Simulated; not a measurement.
# Cs2Re: one candidate structure, part 2 of 3

Aim: relax Cs2Re from this start, anti-cadmium chloride type (R-3m, No. 166), and see where it ends.

DFT PBE, scalar-relativistic, plane waves, PAW. Earlier steps stand in the parts before.

## (3) Rough relaxation on the coarse mesh

Changes to input.yaml since step 2:

```diff
@@ -22 +22,6 @@
   eigenvalues: true
+relax:
+  adjacent_minimum: "off"
+  f_tol: 0.04
+  max_steps: 70
+  cell: { stress_tol: 0.4 }
```

On the command line:

```
dft run input.yaml --threads 1 --pin off --max-ram 2560MiB --backend cpu --events-out ev --progress --plain --runs-dir out
```

Log:

```text
Warning: RAYON_NUM_THREADS=1 ignored (pool sized by the plan → 1); use --threads N
basis.fft_grid_basis auto: the FFT boxes are laid along the combinations [[1, 0, -1], [0, 1, -1], [0, 0, 1]] of the cell's own vectors, 4.367, 4.367 and 7.060 Å long. The dense box has 30×30×48 points. Along the cell's own vectors, as sized, it would have 48×48×48, 2.56 times as many. Of the 12 symmetry operations that the crystal satisfies within crystal.symmetry.tolerance (time reversal apart; of a slab, those that keep its plane) the dense box along the cell's own vectors carries 12, and the one as laid loses 8 of those. basis.fft_grid_basis: typed keeps the cell's own vectors: state it where this run's energies or levels are differenced outside the engine with another run's, or held beside a run that keeps those vectors.
Engine: dft, aarch64-unknown-linux-gnu
Pseudopotentials: kind: paw
Pseudopotential: Cs, paw, valence charge 9, recommended cutoff 420 eV (normal), Cs.paw
Pseudopotential: Re, paw, valence charge 15, recommended cutoff 420 eV (normal), Re.paw
Functional definition: PBE
  parameter kappa = 0.804
  parameter beta = 0.06672455060314922
  exchange = pbe_x(kappa = kappa, mu = beta*pi^2/3)
  correlation = pbe_c(beta = beta)
Crystal: 3 atoms, lattice volume = 108.904 Å³
Basis set: ecut = 420 eV, 2141 PW (Γ), FFT grids on a1−a3, a2−a3, a3, exchange–correlation on 60×60×96 points (8 copies of the dense FFT grid, shifted against one another)
Bands: 21, of which v1, the nominal top of the filled ones, is band 17 counted from 1 (16 counted from 0)
Symmetry: 12 space group operations
Space group: R-3m (ITA 166), of the structure as read, at distance tolerance 4.8e-5 Å
k-points: 32 of 216
Non-local potential: Cs, projectors of the file, l = 0: 3, l = 1: 2, l = 2: 2, l = 3: 2
Non-local potential: Re, projectors of the file, l = 0: 3, l = 1: 2, l = 2: 2, l = 3: 1
PAW form: soft (Blöchl's): semilocal exchange-correlation on the pseudo side does not see the compensation charge
PAW one-centre angular grid: Cs, 194 points (default); XC on 64 Gauss nodes
PAW one-centre angular grid: Re, 590 points (default); XC on 64 Gauss nodes
Initial density: superposition of atomic densities (neutral atoms: chi_scale 0, normalization atom), corrected by the library's trained network
Initial wavefunctions: pseudopotential atomic-orbital guess
Functional: x = pbe(κ = 0.804, μ = 0.2195149727645171), c = pbe(β = 0.06672455060314922)
SCF iter   1: F=—  HF=-22201.629508 eV  |F-HF|=—  |Δ(HF+E_count)|=         —  Δρ=2.27e-2  dr2=1.20e0  ethr=1.77e-3  ⟨swp⟩=5.5  Hψ=3094  notcnv=0
preconditioner: auto → LDOS  [metal: Δε(μ)=0.016 eV  Ē_g=7.325 eV  σ=0.100 eV  W_gap=0.09  n_scr=22 (ndim 8)  ℏωp=16.3 eV  f_vac=0.043  D(μ)=9.91/eV (n_scr^D=128)  β→1.0]
SCF iter   2: F=—  HF=-22201.513418 eV  |F-HF|=—  |Δ(HF+E_count)|=   1.16e-1  Δρ=1.96e-2  dr2=5.58e-1  ethr=1.77e-3  ⟨swp⟩=2.3  Hψ=1286  notcnv=0
SCF iter   3: F=—  HF=-22201.483729 eV  |F-HF|=—  |Δ(HF+E_count)|=   2.97e-2  Δρ=1.25e-2  dr2=2.97e-1  ethr=1.69e-3  ⟨swp⟩=1.6  Hψ=696  notcnv=0
SCF iter   4: F=—  HF=-22201.437953 eV  |F-HF|=—  |Δ(HF+E_count)|=   4.58e-2  Δρ=4.79e-3  dr2=3.46e-2  ethr=9.00e-4  ⟨swp⟩=2.0  Hψ=852  notcnv=0
SCF iter   5: F=—  HF=-22201.439546 eV  |F-HF|=—  |Δ(HF+E_count)|=   1.59e-3  Δρ=7.85e-4  dr2=6.46e-4  ethr=1.05e-4  ⟨swp⟩=2.0  Hψ=856  notcnv=0
SCF iter   6: F=—  HF=-22201.439668 eV  |F-HF|=—  |Δ(HF+E_count)|=   1.21e-4  Δρ=2.00e-4  dr2=3.08e-5  ethr=1.96e-6  ⟨swp⟩=2.5  Hψ=1155  notcnv=0
SCF iter   7: F=—  HF=-22201.439707 eV  |F-HF|=—  |Δ(HF+E_count)|=   3.95e-5  Δρ=7.18e-5  dr2=4.78e-6  ethr=9.32e-8  ⟨swp⟩=2.0  Hψ=1073  notcnv=0
SCF iter   8: F=—  HF=-22201.439708 eV  |F-HF|=—  |Δ(HF+E_count)|=   1.04e-6  Δρ=1.84e-5  dr2=9.82e-7  ethr=1.45e-8  ⟨swp⟩=2.0  Hψ=980  notcnv=0
SCF iter   9: F=-22201.439708 eV  HF=-22201.439708 eV  |F-HF|=2.67e-8  |Δ(HF+E_count)|=   1.52e-7  Δρ=9.26e-6  dr2=8.18e-8  ethr=3.03e-10  ⟨swp⟩=3.5  Hψ=3017  notcnv=0
SCF 1 converged in 9 iterations: F = -22201.439708 eV  dr2 = 8.18e-8
relax step   1: F+E_penalty+E_count = -22201.43970832 eV  Δ(F+E_penalty+E_count) = +0.000e0 eV  max|allowed force component| = 1.162e0 eV/Å  Δτ_max = 0.0000 Å  P = +6.249 GPa  Ω = 108.904 Å³  (9 SCF iters, dr2 threshold 1.00e-7 eV, accepted)
Crystal: 3 atoms, lattice volume = 117.737 Å³
Basis set: ecut = 420 eV, 2345 PW (Γ), FFT grids on a1−a3, a2−a3, a3, exchange–correlation on 60×60×96 points (8 copies of the dense FFT grid, shifted against one another)
Initial density: handed on by an earlier stage of this run
Initial wavefunctions: those handed on with the density
SCF iter   1: F=—  HF=-22202.306798 eV  |F-HF|=—  |Δ(HF+E_count)|=         —  Δρ=2.87e-2  dr2=1.56e0  ethr=3.10e-3  ⟨swp⟩=5.7  Hψ=3091  notcnv=0
preconditioner: auto → LDOS  [metal: Δε(μ)=0.035 eV  Ē_g=7.115 eV  σ=0.100 eV  W_gap=0.20  n_scr=22 (ndim 8)  ℏωp=15.7 eV  f_vac=0.020  D(μ)=7.25/eV (n_scr^D=72)  β→1.0]
SCF iter   2: F=—  HF=-22202.347228 eV  |F-HF|=—  |Δ(HF+E_count)|=   4.04e-2  Δρ=3.99e-2  dr2=1.32e0  ethr=3.10e-3  ⟨swp⟩=3.0  Hψ=1509  notcnv=0
SCF iter   3: F=—  HF=-22202.100831 eV  |F-HF|=—  |Δ(HF+E_count)|=   2.46e-1  Δρ=7.72e-3  dr2=1.39e-1  ethr=3.10e-3  ⟨swp⟩=1.4  Hψ=694  notcnv=0
SCF iter   4: F=—  HF=-22202.085083 eV  |F-HF|=—  |Δ(HF+E_count)|=   1.57e-2  Δρ=3.78e-3  dr2=3.40e-2  ethr=4.20e-4  ⟨swp⟩=1.5  Hψ=785  notcnv=0
SCF iter   5: F=—  HF=-22202.083181 eV  |F-HF|=—  |Δ(HF+E_count)|=   1.90e-3  Δρ=1.28e-3  dr2=3.11e-3  ethr=1.03e-4  ⟨swp⟩=2.0  Hψ=824  notcnv=0
SCF iter   6: F=—  HF=-22202.082870 eV  |F-HF|=—  |Δ(HF+E_count)|=   3.12e-4  Δρ=3.46e-4  dr2=1.12e-4  ethr=9.42e-6  ⟨swp⟩=2.9  Hψ=1121  notcnv=0
SCF iter   7: F=—  HF=-22202.082912 eV  |F-HF|=—  |Δ(HF+E_count)|=   4.25e-5  Δρ=8.04e-5  dr2=1.26e-5  ethr=3.39e-7  ⟨swp⟩=2.7  Hψ=1098  notcnv=0
SCF iter   8: F=—  HF=-22202.082913 eV  |F-HF|=—  |Δ(HF+E_count)|=   1.20e-6  Δρ=2.33e-5  dr2=3.64e-7  ethr=3.82e-8  ⟨swp⟩=2.1  Hψ=1029  notcnv=0
SCF iter   9: F=-22202.082913 eV  HF=-22202.082913 eV  |F-HF|=1.07e-8  |Δ(HF+E_count)|=   7.38e-8  Δρ=3.47e-6  dr2=2.70e-8  ethr=9.09e-10  ⟨swp⟩=5.6  Hψ=2975  notcnv=0
SCF 2 converged in 9 iterations: F = -22202.082913 eV  dr2 = 2.70e-8
relax step   2: F+E_penalty+E_count = -22202.08291339 eV  Δ(F+E_penalty+E_count) = -6.432e-1 eV  max|allowed force component| = 5.412e-1 eV/Å  Δτ_max = 0.1949 Å  P = +2.886 GPa  Ω = 117.737 Å³  energy of the carried Pulay correction = -9.420e-4 eV  (9 SCF iters, dr2 threshold 3.00e-7 eV, accepted)
Crystal: 3 atoms, lattice volume = 124.093 Å³
Basis set: ecut = 420 eV, 2453 PW (Γ), FFT grids on a1−a3, a2−a3, a3, exchange–correlation on 60×60×96 points (8 copies of the dense FFT grid, shifted against one another)
iter 1 solved again at ethr=1.53e-3 eV; its pass at ethr=3.10e-3 eV (dr2=5.04e-1 eV) is discarded
SCF iter   1: F=—  HF=-22202.316574 eV  |F-HF|=—  |Δ(HF+E_count)|=         —  Δρ=1.45e-2  dr2=5.07e-1  ethr=1.53e-3  ⟨swp⟩=1.0  Hψ=3985  notcnv=0
preconditioner: auto → LDOS  [metal: Δε(μ)=0.022 eV  Ē_g=7.010 eV  σ=0.100 eV  W_gap=0.12  n_scr=28 (ndim 8)  ℏωp=15.3 eV  f_vac=0.021  D(μ)=11.59/eV (n_scr^D=134)  β→1.0]
SCF iter   2: F=—  HF=-22202.322157 eV  |F-HF|=—  |Δ(HF+E_count)|=   5.58e-3  Δρ=2.17e-2  dr2=4.02e-1  ethr=1.53e-3  ⟨swp⟩=2.2  Hψ=1040  notcnv=0
SCF iter   3: F=—  HF=-22202.254013 eV  |F-HF|=—  |Δ(HF+E_count)|=   6.81e-2  Δρ=4.24e-3  dr2=6.14e-2  ethr=1.22e-3  ⟨swp⟩=1.4  Hψ=781  notcnv=0
SCF iter   4: F=—  HF=-22202.248518 eV  |F-HF|=—  |Δ(HF+E_count)|=   5.50e-3  Δρ=2.67e-3  dr2=1.57e-2  ethr=1.86e-4  ⟨swp⟩=1.2  Hψ=702  notcnv=0
SCF iter   5: F=—  HF=-22202.247770 eV  |F-HF|=—  |Δ(HF+E_count)|=   7.49e-4  Δρ=8.18e-4  dr2=1.40e-3  ethr=4.75e-5  ⟨swp⟩=2.1  Hψ=817  notcnv=0
SCF iter   6: F=—  HF=-22202.247657 eV  |F-HF|=—  |Δ(HF+E_count)|=   1.13e-4  Δρ=2.69e-4  dr2=9.45e-5  ethr=4.23e-6  ⟨swp⟩=2.1  Hψ=1041  notcnv=0
SCF iter   7: F=—  HF=-22202.247704 eV  |F-HF|=—  |Δ(HF+E_count)|=   4.78e-5  Δρ=4.60e-5  dr2=3.98e-6  ethr=2.86e-7  ⟨swp⟩=2.8  Hψ=1078  notcnv=0
SCF iter   8: F=-22202.247705 eV  HF=-22202.247705 eV  |F-HF|=2.42e-8  |Δ(HF+E_count)|=   5.40e-7  Δρ=9.10e-6  dr2=1.34e-7  ethr=9.09e-10  ⟨swp⟩=4.2  Hψ=3346  notcnv=0
SCF 3 converged in 8 iterations: F = -22202.247705 eV  dr2 = 1.34e-7
relax step   3: F+E_penalty+E_count = -22202.24770486 eV  Δ(F+E_penalty+E_count) = -1.648e-1 eV  max|allowed force component| = 2.199e-1 eV/Å  Δτ_max = 0.1377 Å  P = +0.543 GPa  Ω = 124.093 Å³  energy of the carried Pulay correction = -1.576e-3 eV  (8 SCF iters, dr2 threshold 3.00e-7 eV, accepted)
[... from here on, the SCF cycles and remarks between the steps are left out ...]
relax step   4: F+E_penalty+E_count = -22202.31019091 eV  Δ(F+E_penalty+E_count) = -6.249e-2 eV  max|allowed force component| = 1.456e-1 eV/Å  Δτ_max = 0.0420 Å  P = +0.106 GPa  Ω = 127.903 Å³  energy of the carried Pulay correction = -1.940e-3 eV  (8 SCF iters, dr2 threshold 3.00e-7 eV, accepted)
relax step   5: F+E_penalty+E_count = -22202.37988076 eV  Δ(F+E_penalty+E_count) = -6.969e-2 eV  max|allowed force component| = 5.378e-2 eV/Å  Δτ_max = 0.0481 Å  P = -0.237 GPa  Ω = 130.041 Å³  energy of the carried Pulay correction = -2.139e-3 eV  (7 SCF iters, dr2 threshold 3.00e-7 eV, accepted)
relax step   6: F+E_penalty+E_count = -22202.46029289 eV  Δ(F+E_penalty+E_count) = -8.041e-2 eV  max|allowed force component| = 6.524e-3 eV/Å  Δτ_max = 0.0257 Å  P = -0.634 GPa  Ω = 128.902 Å³  energy of the carried Pulay correction = -2.033e-3 eV  (8 SCF iters, dr2 threshold 3.00e-7 eV, accepted)
relax step   7: F+E_penalty+E_count = -22202.56110187 eV  Δ(F+E_penalty+E_count) = -1.008e-1 eV  max|allowed force component| = 6.468e-2 eV/Å  Δτ_max = 0.0084 Å  P = -1.210 GPa  Ω = 125.822 Å³  energy of the carried Pulay correction = -1.742e-3 eV  (8 SCF iters, dr2 threshold 3.00e-7 eV, accepted)
relax step   8: F+E_penalty+E_count = -22202.71907197 eV  Δ(F+E_penalty+E_count) = -1.580e-1 eV  max|allowed force component| = 8.903e-2 eV/Å  Δτ_max = 0.0132 Å  P = -2.146 GPa  Ω = 120.023 Å³  energy of the carried Pulay correction = -1.174e-3 eV  (8 SCF iters, dr2 threshold 3.00e-7 eV, accepted)
relax step   9: F+E_penalty+E_count = -22202.93780899 eV  Δ(F+E_penalty+E_count) = -2.187e-1 eV  max|allowed force component| = 3.224e-2 eV/Å  Δτ_max = 0.0281 Å  P = -3.340 GPa  Ω = 111.262 Å³  energy of the carried Pulay correction = -2.589e-4 eV  (9 SCF iters, dr2 threshold 3.00e-7 eV, accepted)
relax step  10: F+E_penalty+E_count = -22203.17632043 eV  Δ(F+E_penalty+E_count) = -2.385e-1 eV  max|allowed force component| = 8.183e-2 eV/Å  Δτ_max = 0.0249 Å  P = -2.128 GPa  Ω = 99.011 Å³  energy of the carried Pulay correction = +1.150e-3 eV  (9 SCF iters, dr2 threshold 3.00e-7 eV, accepted)
relax step  11: F+E_penalty+E_count = -22203.26850142 eV  Δ(F+E_penalty+E_count) = -9.218e-2 eV  max|allowed force component| = 6.614e-2 eV/Å  Δτ_max = 0.0703 Å  P = +0.576 GPa  Ω = 87.243 Å³  energy of the carried Pulay correction = +2.670e-3 eV  (9 SCF iters, dr2 threshold 3.00e-7 eV, accepted)
relax step  12: F+E_penalty+E_count = -22203.27299788 eV  Δ(F+E_penalty+E_count) = -4.496e-3 eV  max|allowed force component| = 8.334e-3 eV/Å  Δτ_max = 0.0176 Å  P = -0.105 GPa  Ω = 89.415 Å³  energy of the carried Pulay correction = +2.376e-3 eV  (7 SCF iters, dr2 threshold 3.00e-7 eV, accepted)
relax step  13: F+E_penalty+E_count = -22203.26611015 eV  Δ(F+E_penalty+E_count) = +6.888e-3 eV  max|allowed force component| = 5.904e-2 eV/Å  Δτ_max = 0.0015 Å  P = -0.857 GPa  Ω = 89.853 Å³  energy of the carried Pulay correction = +2.317e-3 eV  (8 SCF iters, rejected (line search))
relax step  14: F+E_penalty+E_count = -22203.27337921 eV  Δ(F+E_penalty+E_count) = -3.813e-4 eV  max|allowed force component| = 5.053e-3 eV/Å  Δτ_max = 0.0020 Å  P = +0.060 GPa  Ω = 88.868 Å³  energy of the carried Pulay correction = +2.449e-3 eV  (8 SCF iters, accepted)
relax step  15: F+E_penalty+E_count = -22203.43272277 eV  Δ(F+E_penalty+E_count) = -1.593e-1 eV  max|allowed force component| = 4.556e-3 eV/Å  Δτ_max = 0.0000 Å  P = +1.960 GPa  Ω = 88.868 Å³  stress off target by 5.52e0 GPa  SCF on the basis re-selected at this cell (its energy is not comparable with the rows above)  (7 SCF iters)
relax step  16: F+E_penalty+E_count = -22203.48266366 eV  Δ(F+E_penalty+E_count) = -4.994e-2 eV  max|allowed force component| = 7.597e-3 eV/Å  Δτ_max = 0.0159 Å  P = +1.507 GPa  Ω = 90.051 Å³  energy of the carried Pulay correction = -1.458e-4 eV  (6 SCF iters, dr2 threshold 3.00e-7 eV, accepted)
relax step  17: F+E_penalty+E_count = -22203.53788719 eV  Δ(F+E_penalty+E_count) = -5.522e-2 eV  max|allowed force component| = 4.822e-4 eV/Å  Δτ_max = 0.0300 Å  P = +1.040 GPa  Ω = 91.995 Å³  energy of the carried Pulay correction = -3.833e-4 eV  (6 SCF iters, dr2 threshold 3.00e-7 eV, accepted)
relax step  18: F+E_penalty+E_count = -22203.58444511 eV  Δ(F+E_penalty+E_count) = -4.656e-2 eV  max|allowed force component| = 3.633e-2 eV/Å  Δτ_max = 0.0482 Å  P = +0.663 GPa  Ω = 94.904 Å³  energy of the carried Pulay correction = -7.329e-4 eV  (7 SCF iters, dr2 threshold 3.00e-7 eV, accepted)
relax step  19: F+E_penalty+E_count = -22203.59827429 eV  Δ(F+E_penalty+E_count) = -1.383e-2 eV  max|allowed force component| = 5.991e-2 eV/Å  Δτ_max = 0.0080 Å  P = +0.603 GPa  Ω = 95.205 Å³  energy of the carried Pulay correction = -7.423e-4 eV  (7 SCF iters, dr2 threshold 3.00e-7 eV, accepted)
relax step  20: F+E_penalty+E_count = -22203.61035269 eV  Δ(F+E_penalty+E_count) = -1.208e-2 eV  max|allowed force component| = 3.506e-3 eV/Å  Δτ_max = 0.0642 Å  P = +0.103 GPa  Ω = 99.442 Å³  energy of the carried Pulay correction = -1.246e-3 eV  (8 SCF iters, dr2 threshold 3.00e-7 eV, accepted)
Basis set: ecut = 420 eV, 1943 PW (Γ), FFT grids on a1−a3, a2−a3, a3, exchange–correlation on 48×48×144 points (8 copies of the dense FFT grid, shifted against one another)
iter 1 solved again at ethr=1.24e-5 eV; its pass at ethr=3.10e-3 eV (dr2=4.11e-3 eV) is discarded
SCF iter   1: F=—  HF=-22203.616080 eV  |F-HF|=—  |Δ(HF+E_count)|=         —  Δρ=2.96e-4  dr2=1.52e-5  ethr=1.24e-5  ⟨swp⟩=2.4  Hψ=4513  notcnv=0
eigensolver tolerance schedule: the retry pair's looser diagonalisation over-reported the residual by 268.74 of it (diagonalisation noise at an unbounded share of the residual, at the tolerance the schedule requests for it); recorded, not acted on — ethr = c·dr2/N_el stays at c = 1.0e-1
preconditioner: auto → Kerker (q_TF=auto, 2.270 Å⁻¹)  [metal: Δε(μ)=0.076 eV  Ē_g=7.824 eV  σ=0.100 eV  W_gap=0.37  n_scr=18 (ndim 8)  ℏωp=17.1 eV  f_vac=0.000  D(μ)=2.91/eV (n_scr^D=18)]
SCF iter   2: F=—  HF=-22203.616126 eV  |F-HF|=—  |Δ(HF+E_count)|=   4.61e-5  Δρ=1.54e-4  dr2=3.25e-6  ethr=4.62e-8  ⟨swp⟩=2.0  Hψ=1100  notcnv=0
SCF iter   3: F=—  HF=-22203.616143 eV  |F-HF|=—  |Δ(HF+E_count)|=   1.66e-5  Δρ=1.77e-5  dr2=9.92e-8  ethr=9.85e-9  ⟨swp⟩=2.0  Hψ=1101  notcnv=0
SCF iter   4: F=—  HF=-22203.616143 eV  |F-HF|=—  |Δ(HF+E_count)|=   1.95e-7  Δρ=2.85e-6  dr2=2.46e-8  ethr=3.01e-10  ⟨swp⟩=2.6  Hψ=1071  notcnv=0
SCF iter   5: F=—  HF=-22203.616143 eV  |F-HF|=—  |Δ(HF+E_count)|=  7.97e-10  Δρ=6.62e-7  dr2=2.23e-9  ethr=7.45e-11  ⟨swp⟩=1.2  Hψ=679  notcnv=0
SCF iter   6: F=-22203.616143 eV  HF=-22203.616143 eV  |F-HF|=1.67e-10  |Δ(HF+E_count)|=  5.82e-11  Δρ=2.26e-7  dr2=2.97e-10  ethr=5.82e-12  ⟨swp⟩=3.6  Hψ=1897  notcnv=0
SCF 21 converged in 6 iterations: F = -22203.616143 eV  dr2 = 2.97e-10
relax step  21: F+E_penalty+E_count = -22203.61614305 eV  Δ(F+E_penalty+E_count) = -5.790e-3 eV  max|allowed force component| = 3.472e-3 eV/Å  Δτ_max = 0.0000 Å  P = +0.200 GPa  Ω = 99.442 Å³  stress off target by 2.34e-1 GPa  SCF on the basis re-selected at this cell (its energy is not comparable with the rows above)  (6 SCF iters)
basis re-selected at this cell: Δ(F+E_penalty+E_count) = -5.790e-3 eV, ΔP = +0.097 GPa vs the last step (what re-selecting the basis moved, of the pressure what is left beyond the Pulay correction that the steps carried, after the strain that the cell walked since its last selection, with what the two solves' SCF thresholds leave and, on support functions, any second-order correction that the steps lacked; it is no measure of the basis error at this ecutwfc). The dense FFT grid was sized anew with the basis: this SCF ran on 24×24×72 points, the steps before it on 24×24×64, so part of this shift can come from that change (see relax.cell in the input reference). This SCF's stress stands 2.34e-1 GPa from its target on what of the cell is left free (relax.cell.stress_tol is 4.00e-1 GPa) and its largest allowed force component is 3.47e-3 eV/Å (relax.f_tol is 4.00e-2 eV/Å): within both
SCF converged after 6 iterations
Free energy (F): -22203.616143 eV
Harris-Foulkes:  -22203.616143 eV  (|F-HF|=1.67e-10)
Internal energy: -22203.601625 eV  (E = F + TS)
E sigma→0 (E₀):  -22203.608884 eV
Entropy (-TS):   -0.014518 eV (-4.839 meV/atom)
Fermi energy:    10.701477 eV
--- Per-component energies (eV) ---
  E_band       = -283.199058
  E_kinetic    = 821.607318
  E_local      = -2895.603762  (includes V_loc(G=0)·N_el)
  E_nonlocal   = 115.304224
  E_hartree    = 1207.375630
  E_xc         = -749.577182
  E_vxc        = -553.686594  (∫ρ·V_xc dr)
  E_paw        = -18793.532563  (= ΣΔE_a)
  E_vpaw       = -185.570718  (= ΣTr[D̂ρ^β])
  E_aug_tail   = -0.000078  (compensation charges beyond the density's cutoff)
  E_ewald      = -1909.175214
  E_smearing   = -0.014518  (= −TS)
  E_closure    = 0.000000  (closes the sum)
  Σ components = -22203.616143   (vs F -22203.616143, Δ=0.00e0)
--- Forces (eV/Å), atoms counted from 1 ---
  atom   1  Cs     0.00000000     0.00000000     0.00347192
  atom   2  Cs     0.00000000    -0.00000000    -0.00347192
  atom   3  Re     0.00000000     0.00000000    -0.00000000
  max |Σ_I F_I| component: 5.78e-19 eV/Å
--- Stress (GPa, compression-positive) ---
        0.183115       0.000000      -0.000000
        0.000000       0.183115      -0.000000
       -0.000000      -0.000000       0.234301
  P = ⅓ Tr σ = 0.2002 GPa (2.002 kbar)
--- Band table (eV; the first three rows and the last of 32) ---
  k-point 0: bands = ["-68.8690", "-30.6830", "-30.6830", "-30.5837", "-13.4392", "-13.4206", "-0.4576", "-0.0351", "2.4350", "2.4350", "2.4465", "2.4465", "6.2798", "9.4588", "10.3094", "10.3094", "11.3321", "11.3321", "11.4021", "11.8078", "12.5783"]
  k-point 1: bands = ["-68.8680", "-30.7092", "-30.6897", "-30.5804", "-13.2166", "-13.2007", "-0.1801", "0.1763", "1.0491", "1.0610", "2.1203", "2.1345", "6.9153", "9.7871", "10.0021", "10.4956", "10.7439", "11.2434", "11.2986", "12.6346", "13.1457"]
  k-point 2: bands = ["-68.8659", "-30.7612", "-30.7029", "-30.5738", "-12.7124", "-12.7028", "-1.1010", "-1.0863", "0.4576", "0.6630", "1.5678", "1.5876", "8.0386", "9.5128", "9.6360", "10.1725", "11.0232", "11.1837", "11.5538", "11.8159", "12.0384"]
  k-point 31: bands = ["-68.8690", "-30.6831", "-30.6831", "-30.5838", "-13.4322", "-13.4276", "-0.2743", "-0.2405", "2.4394", "2.4394", "2.4421", "2.4421", "6.4445", "9.7801", "9.9543", "10.3096", "10.3096", "11.3316", "11.3316", "12.3328", "12.5209"]
--- Relaxed structure (19 steps of the walk, 18 accepted, 2 SCFs on fresh bases) ---
  F+E_penalty+E_count = -22203.61614305 eV   max|allowed force component| = 3.472e-3 eV/Å   (the final SCF, on the basis selected at the relaxed cell)
  cell:  # Å, volume = 99.4422 Å³
    - [1.678680797891638, 0.9691868105461925, 10.18694681484228]
    - [-1.678680797891638, 0.9691868105461925, 10.18694681484228]
    - [7.653266312778722e-17, -1.9383736210923863, 10.18694681484228]
  atoms:
    - { symbol: Cs, position: [0.7582378380135177, 0.7582378380135176, 0.7582378380135177] }
    - { symbol: Cs, position: [0.24176216198648243, 0.24176216198648237, 0.2417621619864824] }
    - { symbol: Re, position: [-1.1691420138161028e-19, -1.1691420138161018e-19, -1.1691420138160996e-19] }
```

Wall time 1.8 min (1 thread of Arm Neoverse V1, shared host); peak memory 0.4 GiB.

The steps of the relaxation:

| step | E - E(step 1) (eV/cell) | largest force component (eV/Å) | pressure (GPa) | volume (Å³) |
| --- | --- | --- | --- | --- |
| 1 | 0.0000 | 1.1616 | 6.25 | 108.90 |
| 2 | -0.6432 | 0.5412 | 2.89 | 117.74 |
| 3 | -0.8080 | 0.2199 | 0.54 | 124.09 |
| 4 | -0.8705 | 0.1456 | 0.11 | 127.90 |
| 5 | -0.9402 | 0.0538 | -0.24 | 130.04 |
| 6 | -1.0206 | 0.0065 | -0.63 | 128.90 |
| 7 | -1.1214 | 0.0647 | -1.21 | 125.82 |
| 8 | -1.2794 | 0.0890 | -2.15 | 120.02 |
| 9 | -1.4981 | 0.0322 | -3.34 | 111.26 |
| 10 | -1.7366 | 0.0818 | -2.13 | 99.01 |
| 11 | -1.8288 | 0.0661 | 0.58 | 87.24 |
| 12 | -1.8333 | 0.0083 | -0.10 | 89.42 |
| 13 | -1.8264 | 0.0590 | -0.86 | 89.85 |
| 14 | -1.8337 | 0.0051 | 0.06 | 88.87 |
| 15 | -1.9930 | 0.0046 | 1.96 | 88.87 |
| 16 | -2.0430 | 0.0076 | 1.51 | 90.05 |
| 17 | -2.0982 | 0.0005 | 1.04 | 92.00 |
| 18 | -2.1447 | 0.0363 | 0.66 | 94.90 |
| 19 | -2.1586 | 0.0599 | 0.60 | 95.21 |
| 20 | -2.1706 | 0.0035 | 0.10 | 99.44 |
| 21 | -2.1764 | 0.0035 | 0.20 | 99.44 |

Step 1 is the start. Steps 15, 21 each repeat the geometry before them on a plane-wave basis chosen anew, so the energy can jump there without any move. Step 13 was tried and not accepted.

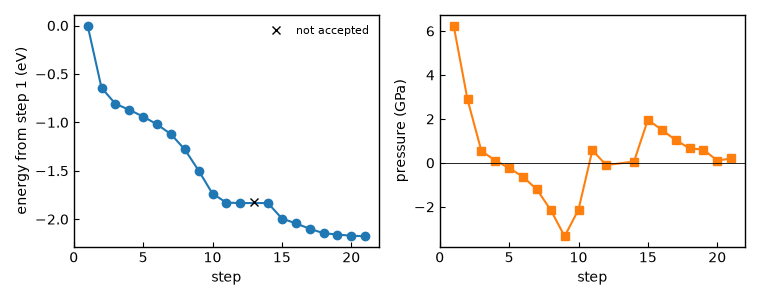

Energy and pressure along the relaxation.

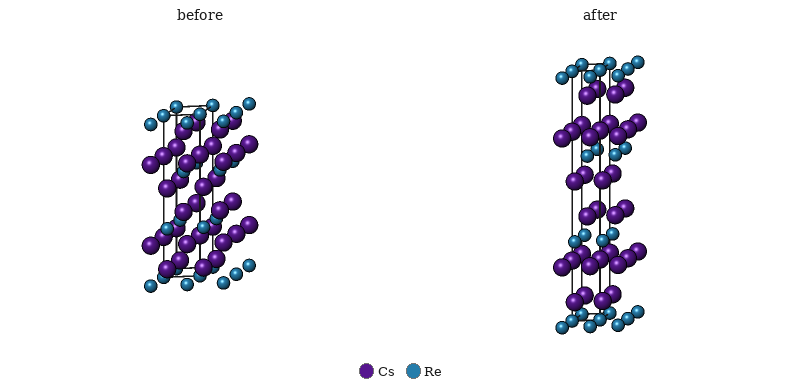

The structure before (left) and after (right) the relaxation, drawn at the same scale.

Lengths and angles in the start's conventional setting:

|  | before | after | change |
| --- | --- | --- | --- |
| a (Å) | 4.367 | 3.357 | -23.1 % |
| b (Å) | 4.367 | 3.357 | -23.1 % |
| c (Å) | 19.783 | 30.561 | +54.5 % |
| volume (Å³/atom) | 36.30 | 33.15 | -8.7 % |
| shortest distance (Å) | 3.012 | 3.357 | +11.5 % |
| space group (0.01 Å) | R-3m | R-3m | same |

Forces and stress were held to the start's 12 operations: a distortion of lower symmetry was not tested.

[end of part 2 of 3]
